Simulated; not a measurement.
# Quasiparticle gap of SnSe2/SnSe2 (1T multilayer), part 2 of 2

How far does one-shot GW move the PBE gap of SnSe2/SnSe2 (1T multilayer)?

PBE, then G0W0 on it, plane waves, PAW. Known limits of the many-body steps: not at the basis limit; coarse mesh for a sheet; no spin-orbit coupling.

So far. Step 3 (Bands along the symmetry lines): The gap is indirect, with the least direct gap 0.27 eV higher.

## 4. G0W0 on the 6×6×1 mesh

Now the one-shot GW correction: screening in the RPA, then the self-energy of the levels asked for. This step takes PAW set soft_1 files.

This step: G0W0 on PBE, plane waves, PAW; PAW set soft_1.

File input.yaml:

```yaml
crystal:
  lattice:
    - [3.8393244952, 0.0, 0.0]
    - [-1.9196622476, 3.3249525462, 0.0]
    - [0.0, 0.0, 41.5]
  atoms:
    - { symbol: Sn, position: [0.0, 0.0, 0.4280748414] }
    - { symbol: Se, position: [0.3333333333, 0.6666666667, 0.4664791567] }
    - { symbol: Se, position: [0.6666666667, 0.3333333333, 0.3896829254] }
    - { symbol: Sn, position: [0.0, 0.0, 0.5719251586] }
    - { symbol: Se, position: [0.3333333333, 0.6666666667, 0.6103170746] }
    - { symbol: Se, position: [0.6666666667, 0.3333333333, 0.5335208433] }
  periodic: [true, true, false]
kpoints:
  mp_grid: { grid: [6, 6, 1] }
hamiltonian:
  xc: pbe
  pseudopotentials: { kind: paw, paw: { folder: soft_1 } }
scf:
  occupations: { method: fixed }
  convergence: { dr2_threshold: 1.0e-10 }
gw:
  n_empty_bands: 704
  ecut_chi: 70.0
  qp_bands: [v2, c2]
  qp_kpoints: band_edges
  screening: { model: contour_deformation }
```

On the command line:

```console
dft run input.yaml --threads 3 --pin off --max-ram 92160MiB --backend cuda --events-out ev --progress --plain --runs-dir out --devices 1 --max-vram 13GiB
```

Numbers of over 12 decimals in the logs are rounded to 6 here.

What it wrote:

```text
GPUs: using 1 of 1 available (devices: 1).
[...]
GPU FFT provider: cuFFT
GPU libraries: cuBLAS 13.8.2, cuFFT 12.4.0, cuSOLVER 12.3.4
Crystal: 6 atoms, lattice volume = 529.771 Å³
Basis set: ecut = 420 eV, 10339 PW (Γ)
Bands: 56, of which v1, the nominal top of the filled ones, is band 46 counted from 1 (45 counted from 0)
Symmetry: 12 space group operations
[...]
k-points: 7 of 36
[...]
GPU buffer pool allocated for 209952 grid points (all kernels)
[...]
SCF iter  13: F=-33926.883043 eV  HF=-33926.883043 eV  |F-HF|=5.09e-11  |Δ(HF+E_count)|=  7.28e-12  Δρ=5.02e-8  dr2=6.11e-11  ethr=1.00e-12  ⟨swp⟩=22.1  Hψ=2462  notcnv=0
SCF 1 converged in 13 iterations: F = -33926.883043 eV  dr2 = 6.11e-11
[...]
the band table was solved once the SCF had ended and its energy, with any forces and stress, was formed, with the checks that follow a solve (2002 applications of the Hamiltonian). They found nothing against the state; the energy, forces and stress were not computed again (output.eigenvalues in the input reference)
[...]
G₀W₀ screening: q 1/7
[... further progress lines ...]
SCF converged after 13 iterations
Free energy (F): -33926.883043 eV
[...]
Internal energy: -33926.883043 eV  (E = F + TS)
E sigma→0 (E₀):  -33926.883043 eV
Fermi energy:    -5.942849 eV
[...]
--- Band table (eV; the first three rows and the last of 7) ---
  k-point 0: bands = [... 42 lower, -6.1672, -6.1672, -6.0452, -6.0452, -4.6881, -3.7969, -2.9251, -2.8126, ... 6 higher]
  k-point 1: bands = [... 42 lower, -7.0865, -6.2044, -6.1462, -5.9428, -3.9454, -3.6410, -2.2192, -1.8517, ... 6 higher]
  k-point 2: bands = [... 42 lower, -6.9738, -6.4544, -6.3968, -6.1032, -4.8549, -4.4766, -1.9288, -1.6809, ... 6 higher]
  k-point 6: bands = [... 42 lower, -7.2703, -7.2703, -6.4693, -6.4693, -4.6051, -3.8526, -1.1435, -1.1435, ... 6 higher]
  ° read free of the cell's end (the report's vacuum.weakly_bound_levels)
--- G₀W₀: contour deformation, 7 samples at zero and on the imaginary axis and 2 off it, 36 q-points, 704 empty bands' worth ---
  eigenvalues of the whole cell's RPA ε∞ on this k-mesh (on a slab, of 1 + 4πα/V) = 1.2547, 4.6663, 4.6663; static W/v taken at q = 0 is 0.383003
  gw.qp_kpoints: band_edges: 7 of 7 stored k-points solved, in 1 pass; an edge of the gap read off the rows below is read off those points alone
    ik  band        ε_KS         Σx   Σc(E_QP)       V_xc       Z   E_QP_lin       E_QP  E_QP is
     0    45     -6.0452   -17.4884     1.6329   -15.5373  0.7121    -6.3676    -6.3633  root
     0    46     -6.0452   -17.4884     1.6329   -15.5373  0.7121    -6.3676    -6.3633  root
     0    47     -4.6881   -11.7018    -2.7140   -14.8142  0.7514    -4.2851    -4.2898  root
     0    48     -3.7969   -11.7795    -3.0343   -15.2730  0.7367    -3.3289    -3.3376  root
     1    45     -6.1462   -17.3951     1.7404   -15.3204  0.7077    -6.4853    -6.4804  root
     1    46     -5.9428   -17.5066     1.6312   -15.5547  0.7139    -6.2676    -6.2636  root
     1    47     -3.9454   -11.7360    -3.0585   -15.2369  0.7261    -3.4961    -3.5030  root
     1    48     -3.6410   -12.0205    -3.1983   -15.6942  0.7191    -3.1574    -3.1657  root
     2    45     -6.3968   -17.2604     1.8624   -15.0437  0.7003    -6.7580    -6.7510  root
     2    46     -6.1032   -17.4293     1.7086   -15.3834  0.7101    -6.4455    -6.4405  root
     2    47     -4.8549   -11.2212    -2.7550   -14.3335  0.7374    -4.4935    -4.4977  root
     2    48     -4.4766   -10.8120    -3.0556   -14.2512  0.7345    -4.0873    -4.0931  root
     3    45     -6.5321   -17.2215     1.9267   -14.9332  0.6943    -6.8999    -6.8936  root
     3    46     -6.2106   -17.3979     1.7539   -15.2990  0.7074    -6.5612    -6.5555  root
     3    47     -5.2756   -10.9508    -2.6730   -13.9534  0.7398    -4.9431    -4.9460  root
     3    48     -4.9297   -11.3045    -2.6740   -14.3058  0.7379    -4.5992    -4.6025  root
     4    45     -6.5692   -16.9317     2.0065   -14.5325  0.6991    -6.9708    -6.9620  root
     4    46     -6.0492   -17.2985     1.7422   -15.2094  0.7122    -6.4011    -6.3960  root
     4    47     -3.8899   -11.7212    -3.1882   -15.3622  0.7163    -3.4271    -3.4372  root
     4    48     -3.8587   -12.0665    -3.1075   -15.6317  0.7150    -3.3941    -3.4011  root
     5    45     -6.5442   -16.7834     1.8252   -14.6028  0.6993    -6.9064    -6.8997  root
     5    46     -6.3785   -17.1719     1.9364   -14.8545  0.7034    -6.7671    -6.7594  root
     5    47     -4.4363   -11.5648    -2.8695   -14.8301  0.7283    -4.0342    -4.0405  root
     5    48     -4.2271   -11.5857    -3.0254   -15.0328  0.7217    -3.7994    -3.8054  root
     6    45     -6.4693   -17.0475     1.9200   -14.7540  0.7002    -6.8502    -6.8427  root
     6    46     -6.4693   -17.0475     1.9200   -14.7540  0.7002    -6.8502    -6.8427  root
     6    47     -4.6051   -10.8723    -2.9119   -14.1638  0.7332    -4.2206    -4.2256  root
     6    48     -3.8526   -11.4821    -3.3289   -15.2713  0.7087    -3.3804    -3.3923  root
```

The job ended after 59 s (1 × NVIDIA H100 80GB HBM3 (shared by 6 runs) with 3 threads of AMD EPYC 7R13 (Zen 3), shared host; peak memory 2.8 GiB).

This step gave:

| Property | Result |
| --- | --- |
| bands summed | 750 |
| plane waves in the screening matrix | 747 |
| q-points in the mesh | 36 |
| G0W0 gap on the mesh | 1.318 eV |
| k of the valence top | 0, 0.1667, 0 |
| k of the conduction bottom | 0, -0.5, 0 |
| starting gap on the mesh | 0.6673 eV |
| Z at the valence top | 0.7139 |
| Z at the conduction bottom | 0.7398 |
| least direct G0W0 gap on the computed points | 1.609 eV |

The gap on the mesh goes from 0.67 eV to 1.32 eV, a correction of +0.65 eV. Between the two edge states, bare exchange in place of the xc potential would open the gap by 4.95 eV, and correlation takes back 4.30 eV.

Limits: finite bands, cutoff and mesh; coarse mesh for a sheet; no spin-orbit coupling. v1 is the top filled band, c1 the lowest empty one. The levels before and after the correction (eV, zero at the valence-band top of each column):

```csv
,conduction bottom,valence top
Kohn-Sham,0.67,0.00
G0W0,1.32,0.00
```

```
                    level  occupation  energy (eV)
Kohn-Sham  (0 0.167 0) v2           2       -0.203
Kohn-Sham  (0 0.167 0) v1           2        0.000
Kohn-Sham  (0 0.167 0) c1           0        1.997
Kohn-Sham  (0 0.167 0) c2           0        2.302
Kohn-Sham   (0 -0.5 0) v2           2       -0.589
Kohn-Sham   (0 -0.5 0) v1           2       -0.268
Kohn-Sham   (0 -0.5 0) c1           0        0.667
Kohn-Sham   (0 -0.5 0) c2           0        1.013
     G0W0  (0 0.167 0) v2           2       -0.217
     G0W0  (0 0.167 0) v1           2        0.000
     G0W0  (0 0.167 0) c1           0        2.761
     G0W0  (0 0.167 0) c2           0        3.098
     G0W0   (0 -0.5 0) v2           2       -0.630
     G0W0   (0 -0.5 0) v1           2       -0.292
     G0W0   (0 -0.5 0) c1           0        1.318
     G0W0   (0 -0.5 0) c2           0        1.661
```

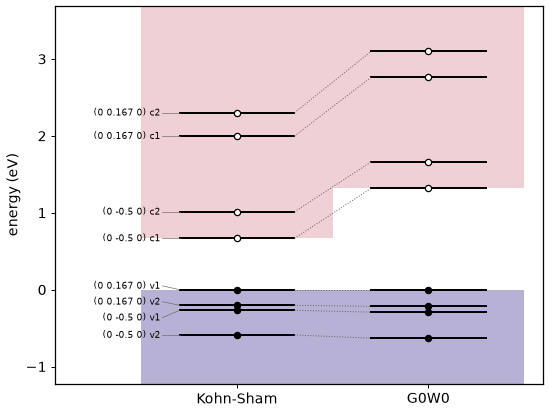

Levels before and after the correction. Shaded: valence and conduction bands. Filled marks are occupied levels, open marks empty ones.

The parts of the quasiparticle energy at the two band edges (eV; QP = start + Σx + Σc − Vxc):

```csv
run,edge,start,Σx,Σc,Vxc,Z,QP
G0W0,valence top,-5.94,-17.51,1.63,-15.55,0.71,-6.26
G0W0,conduction bottom,-5.28,-10.95,-2.67,-13.95,0.74,-4.95
```

## 5. What spin-orbit coupling does to the gap

The many-body steps leave out spin-orbit coupling, so its effect is taken from a two-component run, with twice the bands.

This step: DFT, PBE with spin-orbit coupling, plane waves, PAW; PAW set soft_1.

Edit input.yaml of step 4 so:

```diff
@@ -15,13 +15,21 @@
   mp_grid: { grid: [6, 6, 1] }
+  band_path:
+    path:
+      - [0.0, 0.0, 0.0]
+      - [0.5, 0.0, 0.0]
+      - [0.3333333333, 0.3333333333, 0.0]
+      - [0.15, 0.0, 0.0]
+    npoints: 1
 hamiltonian:
   xc: pbe
-  pseudopotentials: { kind: paw, paw: { folder: soft_1 } }
+  pseudopotentials: { kind: paw_fr, paw: { folder: soft_1 } }
 scf:
-  occupations: { method: fixed }
-  convergence: { dr2_threshold: 1.0e-10 }
-gw:
-  n_empty_bands: 704
-  ecut_chi: 70.0
-  qp_bands: [v2, c2]
-  qp_kpoints: band_edges
-  screening: { model: contour_deformation }
+  occupations: { method: fermi_dirac, width: 0.02 }
+  n_extra_bands: 12
+magnetization:
+  noncollinear: true
+  spin_orbit: true
+output:
+  eigenvalues: true
+  forces: true
+  stress: true
```

What it wrote:

```text
[...]
GPUs: using 1 of 1 available (devices: 1).
[...]
non-collinear run that drives no moment, with spin-orbit: no starting moment large enough to seed its density (crystal.atoms[].spin), no starting occupations that ask for one, no magnetisation constraint and no magnetic field, so the semilocal B_xc is pinned to zero
[...]
GPU FFT provider: cuFFT
GPU libraries: cuBLAS 13.8.2, cuFFT 12.4.0, cuSOLVER 12.3.4
Crystal: 6 atoms, lattice volume = 529.771 Å³
Basis set: ecut = 420 eV, 10339 PW (Γ), exchange–correlation on 54×54×576 points (8 copies of the dense FFT grid, shifted against one another)
Bands: 104, of which v1, the nominal top of the filled ones, is band 92 counted from 1 (91 counted from 0)
Symmetry: 12 space group operations + 12 with time reversal
[...]
k-points: 7 of 36
Projection manifold: j_resolved (fully-relativistic pseudo-atomic orbitals)
[...]
GPU buffer pool allocated for 209952 grid points (all kernels)
[...]
SCF iter   1: F=—  HF=-33932.350813 eV  |F-HF|=—  |Δ(HF+E_count)|=         —  Δρ=1.59e-2  dr2=2.00e0  dr2_m=0.00e0 (ungated)  ethr=2.19e-3  |M|=0.00e0 ∫|m|=0.00e0 μB  |m|>n=0.0e0 m-floor=0.0e0 τ_xc=0.0e0  β_m=0.30  ⟨swp⟩=1.6  Hψ=2555  notcnv=0
[...]
spin=Noncollinear: Resta preconditioning applied to the charge; magnetization (m_x, m_y, m_z) channels mix plain (no charge-response kernel on spin).
[...]
site 0: m = (+0.0000, +0.0000, +0.0000) μB, |m| = 0.0000 μB  (R = 1.13 Å)
  site 1: m = (+0.0000, +0.0000, +0.0000) μB, |m| = 0.0000 μB  (R = 1.13 Å)
  site 2: m = (+0.0000, +0.0000, +0.0000) μB, |m| = 0.0000 μB  (R = 1.13 Å)
  site 3: m = (+0.0000, +0.0000, +0.0000) μB, |m| = 0.0000 μB  (R = 1.13 Å)
  site 4: m = (+0.0000, +0.0000, +0.0000) μB, |m| = 0.0000 μB  (R = 1.13 Å)
  site 5: m = (+0.0000, +0.0000, +0.0000) μB, |m| = 0.0000 μB  (R = 1.13 Å)
Free energy (F): -33931.829095 eV
[...]
Internal energy: -33931.829095 eV  (E = F + TS)
E sigma→0 (E₀):  -33931.829095 eV
Entropy (-TS):   -0.000000 eV (-0.000 meV/atom)
Fermi energy:    -5.573070 eV
[...]
--- Forces (eV/Å), atoms counted from 1 ---
  atom   1  Sn     0.00000000     0.00000000    -0.06751924
  atom   2  Se    -0.00000000     0.00000000    -0.02095365
  atom   3  Se     0.00000000    -0.00000000    -0.10094540
  atom   4  Sn     0.00000000    -0.00000000     0.06751924
  atom   5  Se     0.00000000     0.00000000     0.10094540
  atom   6  Se    -0.00000000    -0.00000000     0.02095365
  max |Σ_I F_I| component: 3.47e-18 eV/Å
--- 2D stress c σ (N/m, compression-positive) ---
        2.420846      -0.000000       0.000000
        0.000000       2.420846       0.000000
        0.000000       0.000000       0.000000
  P = ½ c Tr σ = 2.4208 N/m
--- Band table (eV; the first three rows and the last of 7) ---
  k-point 0: bands = [... 88 lower, -6.0291, -6.0291, -5.9078, -5.9078, -4.6700, -4.6700, -3.7816, -3.7816, ... 8 higher]
  k-point 1: bands = [... 88 lower, -6.1283, -6.1283, -5.9054, -5.9054, -3.9412, -3.9412, -3.6338, -3.6338, ... 8 higher]
  k-point 2: bands = [... 88 lower, -6.3644, -6.3644, -6.0736, -6.0736, -4.8424, -4.8424, -4.4657, -4.4657, ... 8 higher]
  k-point 6: bands = [... 88 lower, -6.5090, -6.5090, -6.4266, -6.4266, -4.5984, -4.5984, -3.8461, -3.8461, ... 8 higher]
[key lines of the parts left out:]
SCF converged after 10 iterations
Magnetization: |M| = 0.0000 μB,  M = (+0.0000, +0.0000, +0.0000) μB
```

It took 10 s on 1 × NVIDIA H100 80GB HBM3 (shared by 6 runs) with 3 threads; peak memory 1.3 GiB; 13 s of CPU time.

This step gave:

```
gap                             : 0.6474 eV
valence top at                  : k = (0.150, 0.000, 0.000)
conduction bottom at            : M
least direct gap                : 0.9423 eV
cell height                     : 41.5 Å
thickness between outer atoms   : 9.156 Å
ionisation potential (top face) : 5.905 eV
electron affinity (top face)    : 5.257 eV
```

The gap stands −0.02 eV against PBE.

With spin-orbit coupling the PBE gap goes from 0.664 eV to 0.647 eV, a change of −0.017 eV, read at the same corners and edge points and on the mesh. Added to the G0W0 gap, 1.314 eV (1.318 eV on the mesh, less 0.003 eV for edges off it), it gives 1.298 eV.

## 6. Summary of results

| Property | Result |
| --- | --- |
| PBE gap | 0.66 eV, indirect |
| G0W0 gap on the mesh | 1.32 eV, from k = (0.000, 0.167, 0.000) to k = (0.000, -0.500, 0.000) |
| with the spin-orbit change | 1.30 eV |
| GW settings | 6×6×1 mesh, 704 empty bands, screening to 70 eV, PAW set soft_1 files |
| known limits | not at the basis limit; coarse mesh for a sheet |

**Reading.** The correction moves the gap on the mesh from 0.67 eV to 1.32 eV (+0.65 eV): the valence edge shifts by −0.32 eV and the conduction edge by +0.33 eV on the run's own scale; in a sheet such absolute shifts are far from their band limit. Z is 0.71 and 0.74 at the edges, as usual for well-defined quasiparticles. The GW step took 59 s, about 4.9 times the 12 s of the PBE step. The run is at finite bands, cutoff and mesh; with a second rung (327 bands and 38 eV gave 1.29 eV, 750 bands and 70 eV 1.32 eV), a line in one over the bands estimates the limit at 1.34 eV on this mesh. The mesh in the plane is coarse for a sheet; gap and any exciton binding can still move on denser ones.

[Paths, hosts, dates, memory and timing lines, banners, echoed tables and standing remarks are left out of the program output.]

[Logs are printed without paths, hosts, clocks, repeated set-up lines and the standing remarks that a program may print on its own settings, such as how far it seeks lower states.]

[Runs of the session that timed out or met a known fault of the program may be left out.]

[Cells called generated may have been cut or substituted from an entry of the Crystallography Open Database or the Materials Project.]

[Hosts, paths, dates, database ids (printed as entryN), source tags and the programs' standing remarks are cut or masked in the printed files.]
